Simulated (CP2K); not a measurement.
# CH6GaN (SMILES [CH3][GaH][NH2]): GFN1-xTB

What is the energy change on altering one bond length of CH6GaN at GFN1-xTB? 

The calculation is run with CP2K 2026.2.

## Step 1: The molecule

The species is CH6GaN (9 atoms), meant as a singlet with charge 0. SMILES: `[CH3][GaH][NH2]`. The coordinates come from a PBE0-D4/def2-TZVP relaxation.

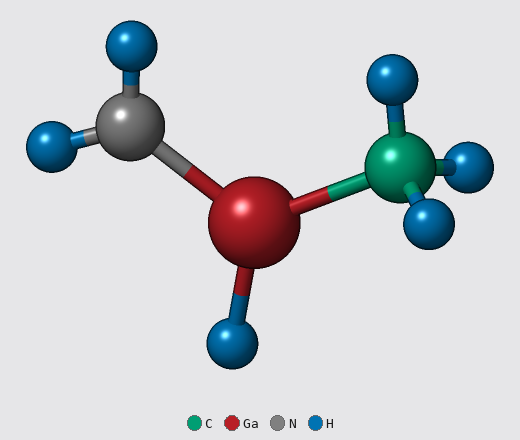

The structure, seen from a chosen angle (carbon teal, gallium red, nitrogen grey, hydrogen blue).

## Step 2: The energy at GFN1-xTB

File qs.inp:

```
&FORCE_EVAL
 METHOD Quickstep
 &DFT
  # Quickstep
  &QS
   METHOD XTB
   EPS_DEFAULT 1.0E-10
   &XTB
    GFN_TYPE 1
    CHECK_ATOMIC_CHARGES F
   &END XTB
  &END QS
  # no periodic images
  &POISSON
   PERIODIC NONE
   POISSON_SOLVER ANALYTIC
  &END POISSON
  &SCF
   SCF_GUESS ATOMIC
   EPS_SCF 1.0E-06
   MAX_SCF 50
   &OT
    MINIMIZER DIIS
    PRECONDITIONER FULL_SINGLE_INVERSE
   &END OT
   &OUTER_SCF
    EPS_SCF 1.0E-06
    MAX_SCF 8
   &END OUTER_SCF
  &END SCF
  # extra output
  &PRINT
   &MOMENTS
    PERIODIC F
    REFERENCE COM
    MAX_MOMENT 1
   &END MOMENTS
   &MO_CUBES
    NLUMO 3
    NHOMO -1
    WRITE_CUBE F
   &END MO_CUBES
   &HIRSHFELD OFF
   &END HIRSHFELD
  &END PRINT
 &END DFT
 # atoms, cell and kinds
 &SUBSYS
  # vacuum box
  &CELL
   ABC 10.6 11.2 12.2
   PERIODIC NONE
  &END CELL
  &COORD
   C      4.725100     6.486900     4.892900
   Ga     5.517600     5.010300     5.913300
   N      4.936000     4.734600     7.614500
   H      4.248200     6.110500     3.984600
   H      5.497600     7.194400     4.582100
   H      3.977900     7.025700     5.477600
   H      6.622100     4.020900     5.409000
   H      5.280700     4.005600     8.215400
   H      4.232600     5.290900     8.069900
  &END COORD
 &END SUBSYS
&END FORCE_EVAL
&GLOBAL
 PROJECT_NAME qs
 RUN_TYPE ENERGY
 PRINT_LEVEL MEDIUM
&END GLOBAL
```

Run with:

```bash
OMP_NUM_THREADS=1 cp2k.psmp qs.inp > qs.out
```

What it wrote:

```text
CP2K| version string:                                       CP2K version 2026.2
[...]
 GLOBAL| Method name                                                        CP2K
[...]
 GLOBAL| Run type                                                         ENERGY
[...]
                             - Atoms:                                          9
[...]
                             - Spherical basis functions:                     29
[...]
 Number of electrons:                                                         18
[...]
     1 OT DIIS     0.80E-01    0.0     0.10052586        -9.7904656671 -9.79E+00
[...]
    13 OT DIIS     0.80E-01    0.0     0.00000082        -9.8581158198 -1.86E-10
  *** SCF run converged in    13 steps ***
[...]
 TB_DIPOLE| Moment [Debye]         -0.28713684       0.25306479       0.14038839
 TB_DIPOLE| Derivative [a.u.]       0.00000000       0.00000000       0.00000000
[...]
 ENERGY| Total FORCE_EVAL ( QS ) energy [hartree]             -9.858115819847036
[...]
```

Run time: 0.73 s. Hardware: 1 thread of Arm Neoverse N1, shared host; peak memory 0.15 GiB.

## Step 3: The distorted shape at the same level

File molecule.inp:

```
&GLOBAL
    PROJECT_NAME molecule
    RUN_TYPE ENERGY
    PRINT_LEVEL MEDIUM
&END GLOBAL

&FORCE_EVAL
    METHOD QS
    &DFT
        ! Quickstep
        &QS
            METHOD XTB
            EPS_DEFAULT 1.0E-10
            &XTB
                GFN_TYPE 1
                CHECK_ATOMIC_CHARGES F
            &END XTB
        &END QS
        ! no periodic images
        &POISSON
            PERIODIC NONE
            POISSON_SOLVER ANALYTIC
        &END POISSON
        &SCF
            SCF_GUESS ATOMIC
            EPS_SCF 1.0E-06
            MAX_SCF 50
            &OT
                MINIMIZER DIIS
                PRECONDITIONER FULL_SINGLE_INVERSE
            &END OT
            &OUTER_SCF
                EPS_SCF 1.0E-06
                MAX_SCF 8
            &END OUTER_SCF
        &END SCF
        &PRINT
            &MOMENTS
                PERIODIC F
                REFERENCE COM
                MAX_MOMENT 1
            &END MOMENTS
            &MO_CUBES
                NLUMO 3
                NHOMO -1
                WRITE_CUBE F
            &END MO_CUBES
            &HIRSHFELD OFF
            &END HIRSHFELD
        &END PRINT
    &END DFT
    &SUBSYS
        ! vacuum box
        &CELL
            ABC 10.6 11.3 12.2
            PERIODIC NONE
        &END CELL
        &COORD
            C      4.725100     6.466148     4.892900
            Ga     5.517600     4.989548     5.913300
            N      4.936000     4.713848     7.614500
            H      4.248200     6.089748     3.984600
            H      5.652104     7.315152     4.519938
            H      3.977900     7.004948     5.477600
            H      6.622100     4.000148     5.409000
            H      5.280700     3.984848     8.215400
            H      4.232600     5.270148     8.069900
        &END COORD
    &END SUBSYS
&END FORCE_EVAL
```

Run with:

```bash
OMP_NUM_THREADS=1 cp2k.psmp -i molecule.inp -o molecule.out
```

What it wrote:

```text
CP2K| version string:                                       CP2K version 2026.2
[...]
 GLOBAL| Method name                                                        CP2K
[...]
 GLOBAL| Run type                                                         ENERGY
[...]
                             - Atoms:                                          9
[...]
                             - Spherical basis functions:                     29
[...]
 Number of electrons:                                                         18
[...]
     1 OT DIIS     0.80E-01    0.0     0.09793404        -9.7744426999 -9.77E+00
[...]
    14 OT DIIS     0.80E-01    0.0     0.00000038        -9.8407084854 -2.53E-11
  *** SCF run converged in    14 steps ***
[...]
 TB_DIPOLE| Moment [Debye]         -0.36688728       0.24217767       0.13736982
 TB_DIPOLE| Derivative [a.u.]       0.00000000       0.00000000       0.00000000
[...]
 ENERGY| Total FORCE_EVAL ( QS ) energy [hartree]             -9.840708485352936
[...]
```

Run time: 0.76 s. Hardware: 1 thread of Arm Neoverse N1, shared host; peak memory 0.15 GiB.

## Step 4: Results

Level: GFN1-xTB.

```
                                                         quantity         value
                                        first shape: total energy   -9.85812 Eh
           first shape: dipole moment (from atomic charges alone)        0.41 D
                                         first shape: HOMO energy     -10.49 eV
                                   first shape: dispersion energy  -5.12 kJ/mol
                                    distorted shape: total energy   -9.84071 Eh
       distorted shape: dipole moment (from atomic charges alone)        0.46 D
                                     distorted shape: HOMO energy     -10.50 eV
                               distorted shape: dispersion energy  -5.14 kJ/mol
energy change with the C1–H5 bond stretched from 1.093 to 1.311 Å      0.474 eV
```

**Reading.** With the C1–H5 bond stretched from 1.093 to 1.311 Å the energy rises by 0.47 eV (45.7 kJ/mol). The first shape isn't relaxed at this level, so the change isn't measured from a minimum. The dipole (first shape) comes from point charges on the atoms alone, without atomic dipoles, so it is partial. The dipole (distorted shape) comes from point charges on the atoms alone, without atomic dipoles, so it is partial.
